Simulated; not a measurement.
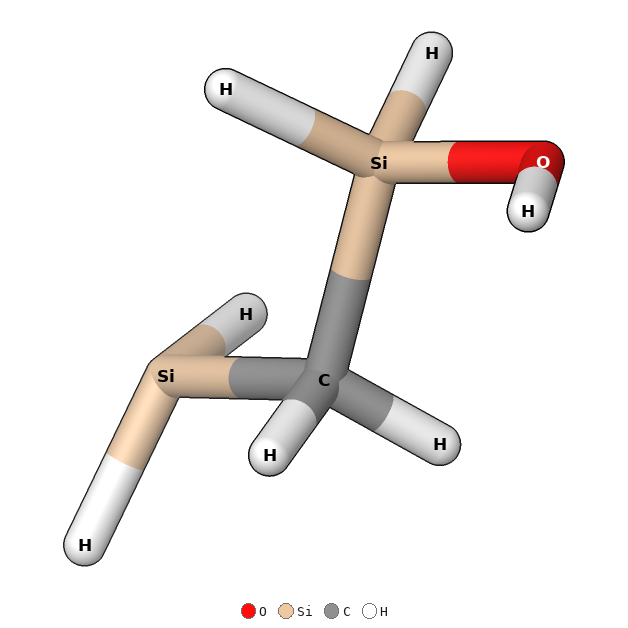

Starting geometry of the run.

The calculation was set up as follows.

```yaml
crystal:
  periodic: [false, false, false]
  atoms:
    - {symbol: O, position_ang: [-1.178701, 2.196036, 0.423555]}
    - {symbol: Si, position_ang: [0.109372, 1.169849, 0.327437]}
    - {symbol: C, position_ang: [-0.340955, -0.508743, -0.353180]}
    - {symbol: Si, position_ang: [1.035658, -1.768623, -0.153704]}
    - {symbol: H, position_ang: [-1.551114, 2.526134, -0.394527]}
    - {symbol: H, position_ang: [0.599523, 1.036558, 1.720324]}
    - {symbol: H, position_ang: [1.179337, 1.746663, -0.534183]}
    - {symbol: H, position_ang: [-1.235920, -0.880712, 0.160444]}
    - {symbol: H, position_ang: [-0.578709, -0.420871, -1.418403]}
    - {symbol: H, position_ang: [0.845944, -2.962887, -1.023721]}
    - {symbol: H, position_ang: [1.181066, -2.190404, 1.266556]}
basis:
  gaussian: {orbitals: def2-SVP}
magnetization: {spin_polarized: true, initial_magnetization: 1}
hamiltonian: {xc: {name: revPBE}, dispersion: d3bj}
md: {timestep: 0.5 fs, n_steps: 30, ensemble: nvt_nose_hoover, temperature: 1000, initial_velocities: maxwell_boltzmann, seed: 961}
```

Command:

```sh
dft run in.yaml --threads 4 --pin off --events-out ev --progress --plain --max-ram 10444MiB
```

Output (its end):

```
mean field -18940.90704974 eV, -696.0654954700 hartree, gradient 1.8e-5 eV, S^2 0.752242; 1 other end points of the search recorded, 0 dependent functions left out
the calculation of the forces begins
reference -18940.90709772 eV, -696.0654972331 hartree; 25, 24 occupied and 74, 75 virtual orbitals, 1099 factors
md step    30: t =    15.00 fs  T =   642.6 K  F+E_penalty+E_count = -18941.49495309 eV  E_kin = 0.747584 eV  conserved = -18940.75187175 eV  (32 SCF iters, 3 dispersion substeps)
Total energy: -18941.49500106 eV, -696.0871022826 hartree
Atom 0 at    -1.169383     2.293497     0.384713 Å, force     1.170007    -0.869212     2.104067 eV/Å
Atom 1 at     0.117419     1.141570     0.390887 Å, force    -1.517149     0.138635    -2.039170 eV/Å
Atom 2 at    -0.422687    -0.625208    -0.403949 Å, force    -0.697512     0.979597     1.004408 eV/Å
Atom 3 at     1.059044    -1.733218    -0.165040 Å, force     0.104676    -1.409100     0.260480 eV/Å
Atom 4 at    -1.610086     2.456730    -0.436415 Å, force    -0.455438     0.057332    -1.265739 eV/Å
Atom 5 at     0.886117     1.074763     1.647727 Å, force    -0.317421    -0.100986     0.637942 eV/Å
Atom 6 at     1.093347     1.725783    -0.589669 Å, force     0.282669    -0.260846    -0.187600 eV/Å
Atom 7 at    -1.361220    -1.178283    -0.040313 Å, force     0.847444     0.715903     0.195120 eV/Å
Atom 8 at    -0.657281    -0.436785    -1.467218 Å, force     0.299530     0.131609    -0.265302 eV/Å
Atom 9 at     0.786420    -3.062177    -0.909150 Å, force     0.321681     0.368339     0.190312 eV/Å
Atom 10 at     1.253017    -2.083242     1.340977 Å, force    -0.038486     0.248729    -0.634518 eV/Å
Dipole moment:    -0.197822    -0.019525    -0.241459 e Å
```

The run converged.

Run time: the calculation behind this (11 atoms in its input) took 42 s (wall time) on 4 threads of Arm Neoverse V1. The host was shared, and the program was a development build.
